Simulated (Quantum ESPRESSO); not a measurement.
# 2H-WTe2, 1 layer, rectangular cell: a series in strain along the first axis, part 4 of 7

Aim: how the results for 2H-WTe2, 1 layer, rectangular cell change with strain along the first axis.

Quantum ESPRESSO 7.5; plane-wave DFT, PBE, GBRV ultrasoft pseudopotentials.

So far. Step 2 (Variable-cell relaxation of the reference):  The last row is no step: it is a fresh SCF in the final cell with a new plane-wave basis, -1 meV from the row before. Step 3 (Relaxation with pw.x, -4 %): The relaxation lowers the energy by 5 meV an atom.

## 6. Bands along a path, -4 %

Bands along a path place the edges.

Contents of m0.bands.in:

```
&control
  prefix = 'm0.bands'
  outdir = './out'
  pseudo_dir = './pseudo'
  calculation = 'bands'
/
&system
  ibrav = 0
  nat = 6
  ntyp = 2
  ecutwfc = 40
  ecutrho = 200
  occupations = 'smearing'
  smearing = 'fd'
  degauss = 0.002
  nbnd = 32
/
&electrons
  conv_thr = 1e-07
  mixing_beta = 0.4
  electron_maxstep = 120
  mixing_mode = 'plain'
/
ATOMIC_SPECIES
  Te  127.6000  te_pbe_v1.uspp.F.UPF
  W   183.8400  w_pbe_v1.2.uspp.F.UPF
CELL_PARAMETERS angstrom
  3.42451935552000 0.00000000000000 0.00000000000000
  0.00000000000000 6.17897495900000 0.00000000000000
  0.00000000000000 0.00000000000000 18.98363184400000
ATOMIC_POSITIONS crystal
  Te  0.999999999900 0.332210813900 0.402637918100
  Te  0.500000000000 0.832210806100 0.402637948700
  W   0.000000000000 0.002245173000 0.500000000000
  W   0.500000000000 0.502244920100 0.500000000000
  Te  0.999999999900 0.332210813900 0.597362081900
  Te  0.500000000000 0.832210806100 0.597362051300
K_POINTS crystal_b
5
  0.0000000000 0.0000000000 0.0000000000 12
  0.5000000000 0.0000000000 0.0000000000 12
  0.5000000000 0.5000000000 0.0000000000 12
  0.0000000000 0.5000000000 0.0000000000 12
  0.0000000000 0.0000000000 0.0000000000 1
```

Run with:

```bash
$ cp -r out/m0.scf.save out/m0.bands.save
$ cp out/m0.scf.xml out/m0.bands.xml
$ OMP_NUM_THREADS=1 mpirun -n 4 pw.x -nk 4 -in m0.bands.in > m0.bands.out
```

The program printed:

```text
[banner, memory and clock lines left out]
Program PWSCF v.7.5 starts

          URL

     Atomic positions and unit cell read from directory:
     ./out/m0.bands.save/

     Found identity + ( -0.5000  0.5000  0.0000) symmetry
     This is a supercell, fractional translations are disabled
     Message from routine setup:
     using ibrav=0 with symmetry is DISCOURAGED, use correct ibrav instead

     G-vector sticks info

     bravais-lattice index     =            0
     lattice parameter (alat)  =       6.4714  a.u.
     unit-cell volume          =    2710.7656 (a.u.)^3
     number of atoms/cell      =            6
     number of atomic types    =            2
     number of electrons       =        52.00
     number of Kohn-Sham states=           32
     kinetic-energy cutoff     =      40.0000  Ry
     charge density cutoff     =     200.0000  Ry
     Exchange-correlation= SLA  PW   PBE  PBE
                           (   1   4   3   4   0   0   0)

     celldm(1)=   6.471404  celldm(2)=   0.000000  celldm(3)=   0.000000
     celldm(4)=   0.000000  celldm(5)=   0.000000  celldm(6)=   0.000000

     crystal axes: (cart. coord. in units of alat)
               a(1) = (   1.000000   0.000000   0.000000 )
               a(2) = (   0.000000   1.804333   0.000000 )
               a(3) = (   0.000000   0.000000   5.543444 )

     reciprocal axes: (cart. coord. in units 2 pi/alat)
               b(1) = (  1.000000  0.000000  0.000000 )
               b(2) = (  0.000000  0.554221  0.000000 )
               b(3) = (  0.000000  0.000000  0.180393 )

     PseudoPot. # 1 for Te read from file:
     ./pseudo/te_pbe_v1.uspp.F.UPF
     Pseudo is Ultrasoft + core correction, Zval =  6.0
     Generated by new atomic code, or converted to UPF format
     Using radial grid of  891 points,  5 beta functions with:
                l(1) =   0
                l(2) =   0
                l(3) =   1
                l(4) =   1
                l(5) =   2
     Q(r) pseudized with  6 coefficients,  rinner =    1.800   1.800   1.800
                                                       1.800   1.800

     PseudoPot. # 2 for W  read from file:
     ./pseudo/w_pbe_v1.2.uspp.F.UPF
     Pseudo is Ultrasoft + core correction, Zval = 14.0
     Generated by new atomic code, or converted to UPF format
     Using radial grid of  923 points,  8 beta functions with:
                l(1) =   0
                l(2) =   0
                l(3) =   0
                l(4) =   1
                l(5) =   1
                l(6) =   2
                l(7) =   2
                l(8) =   3
     Q(r) pseudized with  6 coefficients,  rinner =    1.350   1.350   1.350
                                                       1.350   1.350   1.350
                                                       1.350

     atomic species   valence    mass     pseudopotential
     Te                6.00   127.60000     Te( 1.00)
     W                14.00   183.84000     W ( 1.00)

      4 Sym. Ops. (no inversion) found

   Cartesian axes

     site n.     atom                  positions (alat units)
         1        Te     tau(   1) = (   1.0000000   0.5994191   2.2320008  )
         2        Te     tau(   2) = (   0.5000000   1.5015858   2.2320010  )
         3        W      tau(   3) = (   0.0000000   0.0040510   2.7717221  )
         4        W      tau(   4) = (   0.5000000   0.9062173   2.7717221  )
         5        Te     tau(   5) = (   1.0000000   0.5994191   3.3114433  )
         6        Te     tau(   6) = (   0.5000000   1.5015858   3.3114432  )

     number of k points=    49  Fermi-Dirac smearing, width (Ry)=  0.0020
                       cart. coord. in units 2pi/alat
        k(    1) = (   0.0000000   0.0000000   0.0000000), wk =   0.0408163
        k(    2) = (   0.0416667   0.0000000   0.0000000), wk =   0.0408163
        k(    3) = (   0.0833333   0.0000000   0.0000000), wk =   0.0408163
        k(    4) = (   0.1250000   0.0000000   0.0000000), wk =   0.0408163
        k(    5) = (   0.1666667   0.0000000   0.0000000), wk =   0.0408163
        k(    6) = (   0.2083333   0.0000000   0.0000000), wk =   0.0408163
        k(    7) = (   0.2500000   0.0000000   0.0000000), wk =   0.0408163
        k(    8) = (   0.2916667   0.0000000   0.0000000), wk =   0.0408163
        k(    9) = (   0.3333333   0.0000000   0.0000000), wk =   0.0408163
        k(   10) = (   0.3750000   0.0000000   0.0000000), wk =   0.0408163
        k(   11) = (   0.4166667   0.0000000   0.0000000), wk =   0.0408163
        k(   12) = (   0.4583333   0.0000000   0.0000000), wk =   0.0408163
        k(   13) = (   0.5000000   0.0000000   0.0000000), wk =   0.0408163
        k(   14) = (   0.5000000   0.0230926   0.0000000), wk =   0.0408163
        k(   15) = (   0.5000000   0.0461851   0.0000000), wk =   0.0408163
        k(   16) = (   0.5000000   0.0692777   0.0000000), wk =   0.0408163
        k(   17) = (   0.5000000   0.0923702   0.0000000), wk =   0.0408163
        k(   18) = (   0.5000000   0.1154628   0.0000000), wk =   0.0408163
        k(   19) = (   0.5000000   0.1385553   0.0000000), wk =   0.0408163
        k(   20) = (   0.5000000   0.1616479   0.0000000), wk =   0.0408163
        k(   21) = (   0.5000000   0.1847404   0.0000000), wk =   0.0408163
        k(   22) = (   0.5000000   0.2078330   0.0000000), wk =   0.0408163
        k(   23) = (   0.5000000   0.2309255   0.0000000), wk =   0.0408163
        k(   24) = (   0.5000000   0.2540181   0.0000000), wk =   0.0408163
        k(   25) = (   0.5000000   0.2771106   0.0000000), wk =   0.0408163
        k(   26) = (   0.4583333   0.2771106   0.0000000), wk =   0.0408163
        k(   27) = (   0.4166667   0.2771106   0.0000000), wk =   0.0408163
        k(   28) = (   0.3750000   0.2771106   0.0000000), wk =   0.0408163
        k(   29) = (   0.3333333   0.2771106   0.0000000), wk =   0.0408163
        k(   30) = (   0.2916667   0.2771106   0.0000000), wk =   0.0408163
        k(   31) = (   0.2500000   0.2771106   0.0000000), wk =   0.0408163
        k(   32) = (   0.2083333   0.2771106   0.0000000), wk =   0.0408163
        k(   33) = (   0.1666667   0.2771106   0.0000000), wk =   0.0408163
        k(   34) = (   0.1250000   0.2771106   0.0000000), wk =   0.0408163
        k(   35) = (   0.0833333   0.2771106   0.0000000), wk =   0.0408163
        k(   36) = (   0.0416667   0.2771106   0.0000000), wk =   0.0408163
        k(   37) = (   0.0000000   0.2771106   0.0000000), wk =   0.0408163
        k(   38) = (   0.0000000   0.2540181   0.0000000), wk =   0.0408163
        k(   39) = (   0.0000000   0.2309255   0.0000000), wk =   0.0408163
        k(   40) = (   0.0000000   0.2078330   0.0000000), wk =   0.0408163
[...]
0.5467   0.5467   2.8715   2.8715   2.9469   2.9469   4.2488   4.2488

          k = 0.3750 0.2771 0.0000 ( 11564 PWs)   bands (ev):

   -72.9532 -72.9532 -37.1959 -37.1959 -37.1703 -37.1703 -37.1330 -37.1330
   -10.1165 -10.1165  -9.7105  -9.7104  -4.5121  -4.5121  -3.5793  -3.5793
    -2.7160  -2.7160  -1.5251  -1.5251  -0.8430  -0.8430  -0.4811  -0.4811
     0.5635   0.5636   2.7615   2.7615   2.8982   2.8982   4.0765   4.0765

          k = 0.3333 0.2771 0.0000 ( 11600 PWs)   bands (ev):

   -72.9535 -72.9535 -37.1916 -37.1916 -37.1717 -37.1717 -37.1287 -37.1286
   -10.3035 -10.3035  -9.8296  -9.8296  -4.1801  -4.1801  -3.3054  -3.3054
    -2.8020  -2.8020  -1.5836  -1.5836  -0.7438  -0.7438  -0.6971  -0.6970
     0.5673   0.5673   2.5875   2.5875   2.9121   2.9121   3.8389   3.8389

          k = 0.2917 0.2771 0.0000 ( 11616 PWs)   bands (ev):

   -72.9539 -72.9539 -37.1876 -37.1876 -37.1733 -37.1733 -37.1222 -37.1222
   -10.5003 -10.5003  -9.9588  -9.9588  -3.8353  -3.8353  -2.9925  -2.9925
    -2.9112  -2.9112  -1.6655  -1.6655  -0.8524  -0.8524  -0.5980  -0.5980
     0.5677   0.5677   2.4312   2.4312   2.9260   2.9260   3.6059   3.6059

          k = 0.2500 0.2771 0.0000 ( 11612 PWs)   bands (ev):

   -72.9542 -72.9542 -37.1845 -37.1845 -37.1751 -37.1750 -37.1138 -37.1138
   -10.6923 -10.6923 -10.0879 -10.0879  -3.5444  -3.5444  -3.0139  -3.0139
    -2.6674  -2.6674  -1.7458  -1.7458  -0.9163  -0.9163  -0.4286  -0.4286
     0.5655   0.5655   2.3208   2.3208   2.9354   2.9354   3.4127   3.4127

          k = 0.2083 0.2771 0.0000 ( 11604 PWs)   bands (ev):

   -72.9546 -72.9546 -37.1824 -37.1824 -37.1768 -37.1768 -37.1044 -37.1044
   -10.8685 -10.8685 -10.2086 -10.2085  -3.4367  -3.4367  -3.0097  -3.0097
    -2.3793  -2.3793  -1.7769  -1.7769  -0.8710  -0.8710  -0.2676  -0.2676
     0.5528   0.5528   2.2771   2.2772   2.9480   2.9480   3.2837   3.2837

          k = 0.1667 0.2771 0.0000 ( 11604 PWs)   bands (ev):

   -72.9549 -72.9549 -37.1812 -37.1812 -37.1784 -37.1784 -37.0949 -37.0949
   -11.0212 -11.0211 -10.3145 -10.3145  -3.5186  -3.5186  -2.8993  -2.8993
    -2.2324  -2.2324  -1.6583  -1.6583  -0.7242  -0.7242  -0.1521  -0.1521
     0.5200   0.5200   2.3019   2.3019   2.9856   2.9856   3.2355   3.2355

          k = 0.1250 0.2771 0.0000 ( 11590 PWs)   bands (ev):

   -72.9552 -72.9552 -37.1807 -37.1807 -37.1797 -37.1797 -37.0862 -37.0861
   -11.1448 -11.1447 -10.4012 -10.4012  -3.6372  -3.6372  -2.8129  -2.8129
    -2.2283  -2.2282  -1.3924  -1.3924  -0.5152  -0.5152  -0.1138  -0.1138
     0.4637   0.4637   2.3623   2.3623   3.0848   3.0848   3.2664   3.2664

          k = 0.0833 0.2771 0.0000 ( 11602 PWs)   bands (ev):

   -72.9554 -72.9554 -37.1808 -37.1808 -37.1804 -37.1804 -37.0794 -37.0794
   -11.2355 -11.2355 -10.4652 -10.4652  -3.7377  -3.7377  -2.7674  -2.7674
    -2.2605  -2.2605  -1.0916  -1.0916  -0.2961  -0.2961  -0.1660  -0.1660
     0.3874   0.3874   2.4101   2.4102   3.2644   3.2644   3.3444   3.3444

          k = 0.0417 0.2771 0.0000 ( 11600 PWs)   bands (ev):

   -72.9555 -72.9555 -37.1815 -37.1815 -37.1804 -37.1804 -37.0749 -37.0749
   -11.2909 -11.2909 -10.5044 -10.5044  -3.8028  -3.8028  -2.7478  -2.7478
    -2.2873  -2.2873  -0.8090  -0.8090  -0.2974  -0.2974  -0.1118  -0.1118
     0.3009   0.3009   2.4307   2.4307   3.4179   3.4179   3.4635   3.4635

          k = 0.0000 0.2771 0.0000 ( 11600 PWs)   bands (ev):

   -72.9556 -72.9556 -37.1818 -37.1818 -37.1803 -37.1803 -37.0734 -37.0734
   -11.3095 -11.3095 -10.5176 -10.5176  -3.8251  -3.8251  -2.7425  -2.7425
    -2.2971  -2.2971  -0.6300  -0.6300  -0.4264  -0.4264  -0.0245  -0.0245
     0.2480   0.2480   2.4353   2.4354   3.4468   3.4468   3.5549   3.5549

          k = 0.0000 0.2540 0.0000 ( 11582 PWs)   bands (ev):

   -72.9558 -72.9554 -37.1869 -37.1831 -37.1804 -37.1735 -37.0747 -37.0719
   -11.4358 -11.1768 -10.5982 -10.4337  -3.9447  -3.7226  -2.9711  -2.4988
    -2.4804  -2.1254  -0.7184  -0.5320  -0.5165  -0.3326  -0.0987   0.0509
     0.1539   0.3438   2.4321   2.4673   3.3897   3.4516   3.5234   3.6659

          k = 0.0000 0.2309 0.0000 ( 11614 PWs)   bands (ev):

   -72.9560 -72.9551 -37.1937 -37.1845 -37.1794 -37.1668 -37.0762 -37.0707
   -11.5544 -11.0393 -10.6745 -10.3477  -4.0668  -3.6796  -3.1414  -2.6711
    -2.2555  -1.9684  -0.7957  -0.6018  -0.4273  -0.2366  -0.1660   0.0629
     0.1217   0.4392   2.4522   2.5322   3.3564   3.3571   3.6150   3.7829

          k = 0.0000 0.2078 0.0000 ( 11608 PWs)   bands (ev):

   -72.9563 -72.9549 -37.2000 -37.1857 -37.1779 -37.1605 -37.0775 -37.0695
   -11.6643 -10.8987 -10.7456 -10.2608  -4.1851  -3.7682  -3.1807  -2.8640
    -2.0199  -1.8278  -0.8618  -0.6813  -0.3210  -0.2209  -0.1396  -0.0235
     0.1832   0.5326   2.4909   2.6328   3.2726   3.3509   3.7176   3.9040

          k = 0.0000 0.1847 0.0000 ( 11608 PWs)   bands (ev):

   -72.9565 -72.9547 -37.2062 -37.1867 -37.1768 -37.1543 -37.0789 -37.0681
   -11.7646 -10.8108 -10.7573 -10.1749  -4.2962  -3.9584  -3.1186  -3.0542
    -1.7969  -1.7039  -0.9174  -0.7543  -0.2594  -0.2189  -0.1039  -0.0433
     0.2327   0.6218   2.5437   2.7694   3.1988   3.3763   3.8266   4.0270

          k = 0.0000 0.1616 0.0000 ( 11604 PWs)   bands (ev):

   -72.9566 -72.9545 -37.2119 -37.1878 -37.1757 -37.1485 -37.0802 -37.0668
   -11.8546 -10.8695 -10.6179 -10.0915  -4.3977  -4.1767  -3.2363  -3.0277
    -1.5958  -1.5902  -0.9635  -0.8202  -0.2789  -0.1772  -0.1271   0.0500
     0.2693   0.7050   2.6068   2.9390   3.1361   3.4336   3.9380   4.1490

          k = 0.0000 0.1386 0.0000 ( 11620 PWs)   bands (ev):

   -72.9568 -72.9544 -37.2173 -37.1887 -37.1749 -37.1432 -37.0814 -37.0657
   -11.9337 -10.9214 -10.4836 -10.0128  -4.4881  -4.3925  -3.4058  -2.9370
    -1.5027  -1.4028  -1.0012  -0.8782  -0.2786  -0.2426  -0.0501   0.1384
     0.2941   0.7803   2.6772   3.0843   3.1356   3.5205   4.0473   4.2668

          k = 0.0000 0.1155 0.0000 ( 11629 PWs)   bands (ev):

   -72.9570 -72.9542 -37.2219 -37.1896 -37.1739 -37.1388 -37.0825 -37.0647
   -12.0014 -10.9658 -10.3583  -9.9408  -4.5929  -4.5662  -3.5579  -2.8566
    -1.4235  -1.2380  -1.0313  -0.9281  -0.2992  -0.2604   0.0099   0.2192
     0.3093   0.8462   2.7527   3.0432   3.3508   3.6310   4.1502   4.3768

          k = 0.0000 0.0924 0.0000 ( 11633 PWs)   bands (ev):

   -72.9571 -72.9541 -37.2258 -37.1903 -37.1731 -37.1349 -37.0833 -37.0639
   -12.0574 -11.0026 -10.2462  -9.8778  -4.7694  -4.6312  -3.6887  -2.7906
    -1.3580  -1.0982  -1.0547  -0.9694  -0.3464  -0.2287   0.0531   0.2902
     0.3175   0.9014   2.8314   3.0120   3.5743   3.7549   4.2421   4.4751

          k = 0.0000 0.0693 0.0000 ( 11645 PWs)   bands (ev):

   -72.9572 -72.9540 -37.2289 -37.1910 -37.1725 -37.1319 -37.0840 -37.0632
   -12.1012 -11.0314 -10.1521  -9.8259  -4.9152  -4.6823  -3.7947  -2.7402
    -1.3061  -1.0723  -1.0018  -0.9863  -0.3836  -0.1904   0.0817   0.3211
     0.3487   0.9449   2.9112   2.9895   3.7928   3.8782   4.2504   4.3187

          k = 0.0000 0.0462 0.0000 ( 11629 PWs)   bands (ev):

   -72.9573 -72.9539 -37.2311 -37.1913 -37.1721 -37.1295 -37.0844 -37.0627
   -12.1326 -11.0522 -10.0807  -9.7873  -5.0245  -4.7192  -3.8727  -2.7053
    -1.2683  -1.0844  -1.0251  -0.9044  -0.4104  -0.1541   0.0991   0.3223
     0.3925   0.9763   2.9748   2.9873   3.9845   3.9891   4.0468   4.3763

          k = 0.0000 0.0231 0.0000 ( 11641 PWs)   bands (ev):

   -72.9573 -72.9539 -37.2324 -37.1917 -37.1717 -37.1283 -37.0847 -37.0625
   -12.1516 -11.0647 -10.0359  -9.7634  -5.0922  -4.7414  -3.9204  -2.6848
    -1.2453  -1.0915  -1.0391  -0.8545  -0.4266  -0.1282   0.1079   0.3224
     0.4195   0.9952   2.9664   3.0483   3.9059   4.0568   4.1367   4.3787

          k = 0.0000 0.0000 0.0000 ( 11651 PWs)   bands (ev):

   -72.9573 -72.9539 -37.2330 -37.1918 -37.1717 -37.1279 -37.0848 -37.0624
   -12.1579 -11.0688 -10.0206  -9.7553  -5.1151  -4.7488  -3.9365  -2.6781
    -1.2376  -1.0939  -1.0438  -0.8377  -0.4321  -0.1188   0.1105   0.3223
     0.4286   1.0015   2.9637   3.0731   3.8537   4.0826   4.1952   4.3714

     XML data file, pseudopotentials, collected wavefunctions

                                        0.00s GPU  (     678 calls)
```

Run time: 53 s. Hardware: 4 MPI ranks of Intel Xeon 6975P-C (Granite Rapids), shared host; peak memory 0.84 GiB.

This step gave:

* valence top, on the run's zero: 1.059 eV
* gap by band count: 1.109 eV

Band numbers count within the set of bands kept for display. The electronic bands at the labelled points (eV, zero at the highest filled level of the SCF mesh; v1 is the highest filled band, c1 the lowest empty one):

```
point     v4     v3     v2     v1    c1    c2    c3    c4
    Γ  -0.89  -0.68  -0.57   0.00  1.96  2.07  2.85  3.08
    X  -1.66  -1.66  -0.44  -0.44  1.58  1.58  2.11  2.11
    S  -0.95  -0.95  -0.52  -0.52  1.88  1.88  2.13  2.13
    Y  -1.03  -1.03  -0.75  -0.75  1.43  1.43  2.45  2.45
    Γ  -0.89  -0.68  -0.57   0.00  1.96  2.07  2.85  3.08
```

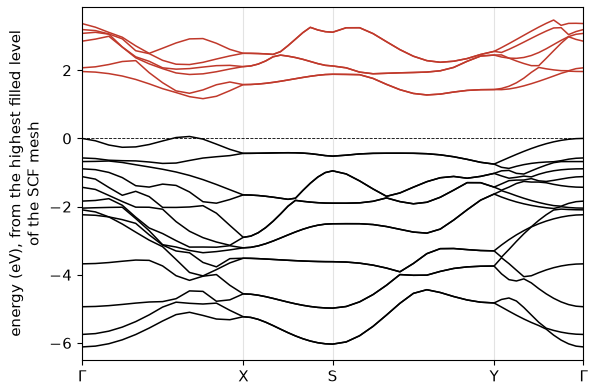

Electronic bands along the path; lines of filled and empty bands in two colours.

Along this path the valence top lies between Γ and X and the conduction bottom between Γ and X.

(Part 4 of 7 ends here.)

[Logs are printed without paths, hosts, clocks, repeated set-up lines and the standing remarks that a program may print on its own settings, such as how far it seeks lower states.]

[Hosts, paths, dates, database ids (printed as entryN), source tags and the programs' standing remarks are cut or masked in the printed files.]

[Maps of the electrostatic potential energy from the unnamed code leave out the sawtooth potential of an applied field or a dipole correction, so their vacuum need not be flat; planar profiles and work functions include it.]
